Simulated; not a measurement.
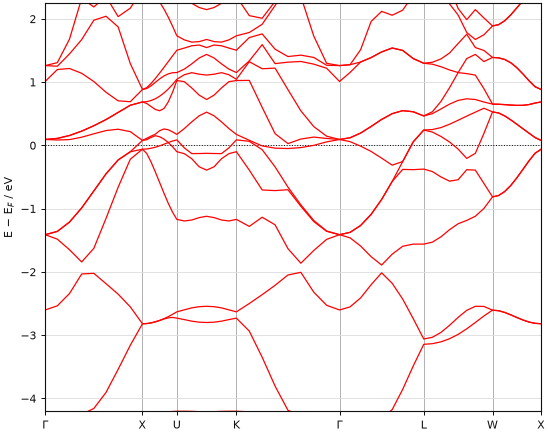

Band structure. Energies are counted from the Fermi level. The path runs straight from each named point to the next.

Structure: Sr2Ag, space group Fd-3m (No. 227), 6 atoms in the cell, a structure borrowed from another compound.

DFT with PBE, PAW plane waves, no spin polarisation, 7×7×7 k mesh, 420 eV cutoff, Fermi-Dirac smearing of 0.025 eV.

Is there a gap at the Fermi level?

Answer. A metal: bands cross the Fermi level along this path.

By band count a gap could open at this filling. What closes it?

Answer. The last band that the electron count would fill rises to 0.53 eV above the Fermi level at W, leaving holes there, and the next band dips to 0.31 eV below it between Γ and L, holding electrons: an overlap of 0.84 eV.

The structure was built from a prototype or by substitution, so it need not be a known phase. The cell is at 15 GPa in this functional.

The run behind this (6 atoms in its input) took 34 s of wall time on one thread (processor not recorded). The program was a development build.
